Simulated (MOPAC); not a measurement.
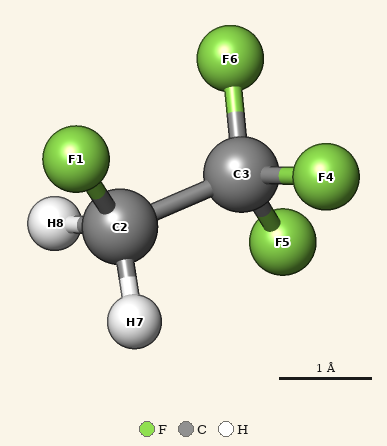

The structure as given in the input (ball-and-stick view, seen at a tilt; atoms are numbered from 1 in the order of the input). Bond lengths as drawn: C–C 1.51 Å, C–F 1.33 to 1.36 Å and C–H 1.09 Å.

C2H2F4 (charge +1): geometry relaxation (part 1 of 2)

C2H2F4, charge +1, multiplicity 2, computed with RM1, UHF, COSMO solvent methanol (MOPAC 23.2.5).

The geometry comes from this level: PBE0-D4/def2-TZVP.

Input file (job.mop):
```
CHARGE=1 DOUBLET UHF GNORM=1 BFGS EPS=32.6 CYCLES=200 RM1 AUX(PRECISION=6) T=10M THREADS=1


F     -0.224600 1    -1.506500 1     0.915200 1
C     -0.211200 1    -0.737800 1    -0.211700 1
C      0.211200 1     0.674300 1     0.135500 1
F      1.434400 1     0.711300 1     0.662400 1
F      0.217100 1     1.411800 1    -0.982100 1
F     -0.624600 1     1.243600 1     1.002900 1
H      0.502000 1    -1.148600 1    -0.930100 1
H     -1.212300 1    -0.705100 1    -0.647900 1
```

Run on 1 thread of Arm Neoverse N1, 54 GiB of memory available, shared host.

Launched with:
```bash
mopac job.mop
```

Log:
```
MOPAC v23.2.5
RM1 CALCULATION RESULTS

 *  RM1        - The RM1 Hamiltonian to be used
 *  DOUBLET    - SPIN STATE DEFINED AS A DOUBLET
 *  UHF        - UNRESTRICTED HARTREE-FOCK CALCULATION
 *
 *
 *
 *                 CHARGE ON SYSTEM = +1
 *
 *
 *
 *  EPS=32.6   - USE COSMO IMPLICIT SOLVATION MODEL
 *  BFGS       - USE THE BFGS GEOMETRY OPTIMIZER
 *  THREADS=1  - MULTI-THREADING NOT USED
 *  CYCLES=    - DO A MAXIMUM OF 200 STEPS
 *  GNORM      - EXIT WHEN GRADIENT NORM DROPS BELOW 1.000
 *  AUX        - OUTPUT AUXILIARY INFORMATION
CHARGE=1 DOUBLET UHF GNORM=1 BFGS EPS=32.6 CYCLES=200 RM1 AUX(PRECISION=6) T=10M THREADS=1

   ATOM   CHEMICAL          X               Y               Z
  NUMBER   SYMBOL      (ANGSTROMS)     (ANGSTROMS)     (ANGSTROMS)

     1       F         -0.22460000  *  -1.50650000  *   0.91520000  *
     2       C         -0.21120000  *  -0.73780000  *  -0.21170000  *
     3       C          0.21120000  *   0.67430000  *   0.13550000  *
     4       F          1.43440000  *   0.71130000  *   0.66240000  *
     5       F          0.21710000  *   1.41180000  *  -0.98210000  *
     6       F         -0.62460000  *   1.24360000  *   1.00290000  *
     7       H          0.50200000  *  -1.14860000  *  -0.93010000  *
     8       H         -1.21230000  *  -0.70510000  *  -0.64790000  *

          CARTESIAN COORDINATES

    NO.       ATOM           X           Y           Z

     1         F         -0.2246     -1.5065      0.9152
     2         C         -0.2112     -0.7378     -0.2117
     3         C          0.2112      0.6743      0.1355
     4         F          1.4344      0.7113      0.6624
     5         F          0.2171      1.4118     -0.9821
     6         F         -0.6246      1.2436      1.0029
     7         H          0.5020     -1.1486     -0.9301
     8         H         -1.2123     -0.7051     -0.6479

           Empirical Formula: C2 H2 F4  =     8 atoms

      MOLECULAR POINT GROUP   :   Cs

 DOUBLET STATE CALCULATION

          UHF CALCULATION, NO. OF ALPHA ELECTRONS =   19
                           NO. OF BETA  ELECTRONS =   18

          Geometry optimization using BFGS
 CYCLE:     1 TIME:   0.016 TIME LEFT: 10.00M  GRAD.:   144.271 HEAT:  1.831972
 CYCLE:     2 TIME:   0.016 TIME LEFT: 10.00M  GRAD.:   107.338 HEAT: -1.588116
 CYCLE:     3 TIME:   0.016 TIME LEFT: 10.00M  GRAD.:    98.331 HEAT: -2.641609
 CYCLE:     4 TIME:   0.016 TIME LEFT: 10.00M  GRAD.:    52.276 HEAT: -4.758640
 CYCLE:     5 TIME:   0.020 TIME LEFT: 10.00M  GRAD.:    71.964 HEAT: -5.940987
 CYCLE:     6 TIME:   0.016 TIME LEFT: 10.00M  GRAD.:    69.290 HEAT: -7.061937
 CYCLE:     7 TIME:   0.016 TIME LEFT: 10.00M  GRAD.:    62.634 HEAT: -10.97058
 CYCLE:     8 TIME:   0.008 TIME LEFT: 10.00M  GRAD.:    39.816 HEAT: -12.30355
 CYCLE:     9 TIME:   0.012 TIME LEFT: 10.00M  GRAD.:    21.374 HEAT: -13.02313
 CYCLE:    10 TIME:   0.008 TIME LEFT: 10.00M  GRAD.:    18.628 HEAT: -13.39722
 CYCLE:    11 TIME:   0.012 TIME LEFT: 10.00M  GRAD.:     9.229 HEAT: -13.44007
 CYCLE:    12 TIME:   0.023 TIME LEFT: 10.00M  GRAD.:    13.990 HEAT: -13.54764
 CYCLE:    13 TIME:   0.031 TIME LEFT: 10.00M  GRAD.:    14.069 HEAT: -13.54765
 CYCLE:    14 TIME:   0.039 TIME LEFT: 10.00M  GRAD.:    14.039 HEAT: -13.54766
 CYCLE:    15 TIME:   0.039 TIME LEFT:  9.99M  GRAD.:    13.520 HEAT: -13.54807

                    NO POINT LOWER IN ENERGY THAN THE STARTING POINT
                    COULD BE FOUND IN THE LINE MINIMIZATION
 CYCLE:    16 TIME:   0.039 TIME LEFT:  9.99M  GRAD.:    14.126 HEAT: -13.54807
 CYCLE:    17 TIME:   0.031 TIME LEFT:  9.99M  GRAD.:    16.085 HEAT: -13.56753

                    NO POINT LOWER IN ENERGY THAN THE STARTING POINT
                    COULD BE FOUND IN THE LINE MINIMIZATION
 CYCLE:    18 TIME:   0.027 TIME LEFT:  9.99M  GRAD.:    15.868 HEAT: -13.56753
 CYCLE:    19 TIME:   0.016 TIME LEFT:  9.99M  GRAD.:     5.133 HEAT: -13.58719
 CYCLE:    20 TIME:   0.016 TIME LEFT:  9.99M  GRAD.:     4.439 HEAT: -13.58924
 CYCLE:    21 TIME:   0.043 TIME LEFT:  9.99M  GRAD.:     4.413 HEAT: -13.58927
 CYCLE:    22 TIME:   0.039 TIME LEFT:  9.99M  GRAD.:     4.728 HEAT: -13.59038
 CYCLE:    23 TIME:   0.043 TIME LEFT:  9.99M  GRAD.:     4.718 HEAT: -13.59047

                    NO POINT LOWER IN ENERGY THAN THE STARTING POINT
                    COULD BE FOUND IN THE LINE MINIMIZATION
 CYCLE:    24 TIME:   0.066 TIME LEFT:  9.99M  GRAD.:     4.751 HEAT: -13.59047

                    NO POINT LOWER IN ENERGY THAN THE STARTING POINT
                    COULD BE FOUND IN THE LINE MINIMIZATION

                    SINCE COS WAS JUST RESET,THE SEARCH IS BEING ENDED

 -------------------------------------------------------------------------------
 CHARGE=1 DOUBLET UHF GNORM=1 BFGS EPS=32.6 CYCLES=200 RM1 AUX(PRECISION=6) T=10M THREADS=1

     THE LINE MINIMIZATION FAILED TWICE IN A ROW.   TAKE CARE!
     SCF FIELD WAS ACHIEVED

                              RM1 CALCULATION

          FINAL HEAT OF FORMATION =        -13.59047 KCAL/MOL =     -56.86253 KJ/MOL
          VAN DER WAALS AREA      =        107.27 SQUARE ANGSTROMS

          DIELECTRIC ENERGY       =         -4.12017 EV
          COSMO AREA              =        107.27 SQUARE ANGSTROMS
          COSMO VOLUME            =         92.22 CUBIC ANGSTROMS

          GRADIENT NORM           =          4.71878          =       1.66834 PER ATOM
          IONIZATION POTENTIAL    =         13.616011 EV
          ALPHA SOMO LUMO (EV)    =        -13.616 -0.754
          BETA  SOMO LUMO (EV)    =        -14.960 -4.127
          NO. OF ALPHA ELECTRONS  =         19
          NO. OF BETA  ELECTRONS  =         18
          MOLECULAR WEIGHT        =        102.0314         POINT GROUP:  Cs

          MOLECULAR DIMENSIONS (Angstroms)

            Atom       Atom       Distance
            F     5    F     1     3.53402
            H     8    F     4     3.38879
            H     7    F     6     2.92178

          SCF CALCULATIONS        =        105

          WALL-CLOCK TIME         =      0.680 SECONDS
          COMPUTATION TIME        =      0.672 SECONDS

       FINAL  POINT  AND  DERIVATIVES

   PARAMETER     ATOM    TYPE            VALUE        GRADIENT
      1          1  F    CARTESIAN X    -0.106401      0.002221  KCAL/ANGSTROM
      2          1  F    CARTESIAN Y    -1.490016     -0.127637  KCAL/ANGSTROM
      3          1  F    CARTESIAN Z     0.924208     -2.130314  KCAL/ANGSTROM
      4          2  C    CARTESIAN X    -0.176380     -1.685974  KCAL/ANGSTROM
      5          2  C    CARTESIAN Y    -0.740168      1.437454  KCAL/ANGSTROM
      6          2  C    CARTESIAN Z    -0.135619     -1.425893  KCAL/ANGSTROM
      7          3  C    CARTESIAN X     0.222132     -1.225604  KCAL/ANGSTROM
      8          3  C    CARTESIAN Y     0.739286     -0.650871  KCAL/ANGSTROM
      9          3  C    CARTESIAN Z     0.165360     -0.577885  KCAL/ANGSTROM
     10          4  F    CARTESIAN X     1.432398     -0.128157  KCAL/ANGSTROM
     11          4  F    CARTESIAN Y     0.814502     -0.378146  KCAL/ANGSTROM
     12          4  F    CARTESIAN Z     0.727347      0.710093  KCAL/ANGSTROM
     13          5  F    CARTESIAN X     0.254745      0.069591  KCAL/ANGSTROM
     14          5  F    CARTESIAN Y     1.496077     -0.170799  KCAL/ANGSTROM
     15          5  F    CARTESIAN Z    -0.931094      1.068965  KCAL/ANGSTROM
     16          6  F    CARTESIAN X    -0.624370      1.094292  KCAL/ANGSTROM
     17          6  F    CARTESIAN Y     1.323471     -0.131134  KCAL/ANGSTROM
     18          6  F    CARTESIAN Z     1.016972      0.311670  KCAL/ANGSTROM
     19          7  H    CARTESIAN X     0.134073      1.576969  KCAL/ANGSTROM
     20          7  H    CARTESIAN Y    -1.284359     -0.240666  KCAL/ANGSTROM
     21          7  H    CARTESIAN Z    -1.187000      0.488039  KCAL/ANGSTROM
     22          8  H    CARTESIAN X    -1.067003      0.296662  KCAL/ANGSTROM
     23          8  H    CARTESIAN Y    -1.005356      0.261798  KCAL/ANGSTROM
     24          8  H    CARTESIAN Z    -0.937044      1.555324  KCAL/ANGSTROM

   ATOM   CHEMICAL          X               Y               Z
  NUMBER   SYMBOL      (ANGSTROMS)     (ANGSTROMS)     (ANGSTROMS)

     1       F         -0.10640058  *  -1.49001625  *   0.92420823  *
     2       C         -0.17637989  *  -0.74016783  *  -0.13561885  *
     3       C          0.22213223  *   0.73928593  *   0.16535988  *
     4       F          1.43239838  *   0.81450214  *   0.72734695  *
     5       F          0.25474536  *   1.49607703  *  -0.93109428  *
     6       F         -0.62436965  *   1.32347124  *   1.01697169  *
     7       H          0.13407324  *  -1.28435877  *  -1.18699968  *
     8       H         -1.06700300  *  -1.00535609  *  -0.93704438  *

                             CARTESIAN COORDINATES

   1    F       -0.106400580    -1.490016254     0.924208228
   2    C       -0.176379889    -0.740167827    -0.135618854
   3    C        0.222132231     0.739285930     0.165359883
   4    F        1.432398382     0.814502135     0.727346953
   5    F        0.254745364     1.496077032    -0.931094281
   6    F       -0.624369650     1.323471243     1.016971695
   7    H        0.134073237    -1.284358774    -1.186999678
   8    H       -1.067003002    -1.005356090    -0.937044383

           Empirical Formula: C2 H2 F4  =     8 atoms

      MOLECULAR POINT GROUP   :   Cs

          ALPHA EIGENVALUES
 -46.01365 -45.08744 -42.73306 -42.67036 -31.55503 -26.50897 -22.46600 -22.09233
 -22.01306 -20.72470 -20.26422 -18.62948 -18.02872 -18.00746 -17.51308 -17.12889
 -17.10293 -15.12753 -13.61601  -0.75404  -0.10533   0.54711   1.95343   2.48641
   2.73859   2.99412

           BETA EIGENVALUES
 -45.88490 -44.91396 -42.72952 -42.66103 -30.98495 -26.24121 -22.34203 -22.05257
 -21.90550 -20.57835 -19.10269 -18.49450 -18.00922 -18.00717 -17.51059 -17.12321
 -17.09942 -14.96008  -4.12675  -0.47211   0.76195   0.80602   2.19408   2.50303
   2.77970   3.11535

              NET ATOMIC CHARGES AND DIPOLE CONTRIBUTIONS

  ATOM NO.   TYPE          CHARGE      No. of ELECS.   s-Pop       p-Pop
    1          F          -0.032139        7.0321     1.90256     5.12958
    2          C           0.079989        3.9200     1.22633     2.69369
    3          C           0.616494        3.3835     1.12967     2.25384
    4          F          -0.185931        7.1859     1.91740     5.26853
    5          F          -0.181401        7.1814     1.91610     5.26530
    6          F          -0.183387        7.1834     1.91703     5.26636
    7          H           0.437726        0.5623     0.56227
    8          H           0.448648        0.5514     0.55135
 DIPOLE           X         Y         Z       TOTAL
 POINT-CHG.    -3.199    -7.737    -6.424    10.553
 HYBRID        -0.034    -0.204     0.031     0.210
 SUM           -3.234    -7.942    -6.393    10.695

          ATOMIC ORBITAL ELECTRON POPULATIONS

     Atom    s        px        py        pz
    1  F   1.90256   1.84817   1.74729   1.53412
    2  C   1.22633   0.92827   0.89882   0.86659
    3  C   1.12967   0.72385   0.80803   0.72196
    4  F   1.91740   1.45375   1.96229   1.85250
    5  F   1.91610   1.96305   1.75537   1.54687
    6  F   1.91703   1.71905   1.83889   1.70842
    7  H   0.56227
    8  H   0.55135

                    (SZ)    =    0.500000
                    (S**2)  =    0.752041

          ATOMIC ORBITAL SPIN POPULATIONS

    Atom   Total    s     px     py     pz
         Atomic
    1  F  0.1373  0.002  0.137  0.002 -0.004
    2  C  0.6724  0.018  0.573  0.050  0.031
    3  C -0.0318 -0.008 -0.004 -0.018 -0.002
    4  F  0.0034  0.000  0.002 -0.001  0.002
    5  F -0.0024  0.000  0.000 -0.003  0.001
    6  F  0.0039  0.000  0.001  0.001  0.003
    7  H  0.1087  0.109
    8  H  0.1084  0.108

 *                    *
 * JOB ENDED NORMALLY *
 *                    *

 TOTAL JOB TIME:             0.68 SECONDS

 == MOPAC DONE ==
```

Trajectory as extended XYZ (Å, eV, eV/Å), 24 frames, from step=0 to step=23:
```
8
Properties=species:S:1:pos:R:3:forces:R:3 step=0 energy=0.07944
F    -0.2363   -1.4804    0.8847   -0.0121  -1.0923   1.5261
C    -0.1845   -0.7590   -0.1665    0.3773   1.3257  -0.2692
C     0.2445    0.7142    0.1391    0.3143   0.1467   4.1485
F     1.4750    0.8198    0.7052   -1.3007  -0.3025  -0.3826
F     0.2859    1.4503   -0.9297   -0.1795   1.6813  -2.1857
F    -0.6089    1.3008    1.0329    1.2880  -0.7438  -1.3919
H     0.5204   -1.2174   -1.0139   -0.8985  -0.4264  -0.5651
H    -1.2422   -0.8108   -0.7224    0.4112  -0.5887  -0.8803
8
Properties=species:S:1:pos:R:3:forces:R:3 step=1 energy=-0.06887
F    -0.2370   -1.4774    0.8805   -0.0737  -1.8712   2.6716
C    -0.1785   -0.7609   -0.1576    0.3755   2.0087  -1.8856
C     0.2524    0.7221    0.1638   -0.1425   0.3972   0.1372
F     1.4638    0.8373    0.7045    0.3768  -0.2435   0.3476
F     0.2949    1.4697   -0.9385   -0.2838   0.2029  -0.2591
F    -0.5958    1.3041    1.0185    0.0220   0.0493  -0.1466
H     0.5199   -1.2340   -1.0346   -1.1029  -0.1351  -0.2137
H    -1.2467   -0.8406   -0.7421    0.8285  -0.4083  -0.6513
8
Properties=species:S:1:pos:R:3:forces:R:3 step=2 energy=-0.11455
F    -0.2425   -1.4824    0.8849   -0.0328  -1.2856   1.9295
C    -0.1703   -0.7569   -0.1574    0.3230   1.4154  -1.3357
C     0.2521    0.7280    0.1698    1.4393   0.4437  -0.2502
F     1.4832    0.8258    0.7347   -1.5037  -0.1279  -0.7982
F     0.2678    1.4793   -0.9446    0.1753  -0.3803   0.7150
F    -0.5929    1.3099    1.0110   -0.2554   0.2770   0.3635
H     0.5091   -1.2421   -1.0451   -1.1453  -0.0292  -0.0843
H    -1.2448   -0.8637   -0.7572    0.9996  -0.3131  -0.5394
8
Properties=species:S:1:pos:R:3:forces:R:3 step=3 energy=-0.20635
F    -0.2531   -1.4935    0.8952    0.1208   0.0604   0.2550
C    -0.1540   -0.7480   -0.1590   -0.0636  -0.0290  -0.0246
C     0.2709    0.7393    0.1723   -1.0968   0.0865  -0.1152
F     1.4696    0.7998    0.7444    0.0602   0.2726  -0.2697
F     0.2362    1.4873   -0.9382    0.5543  -0.1857   0.4222
F    -0.5949    1.3275    1.0123    0.3138  -0.2011  -0.0344
H     0.4840   -1.2550   -1.0621   -1.1454   0.1092   0.0735
H    -1.2387   -0.9063   -0.7855    1.2567  -0.1130  -0.3068
```
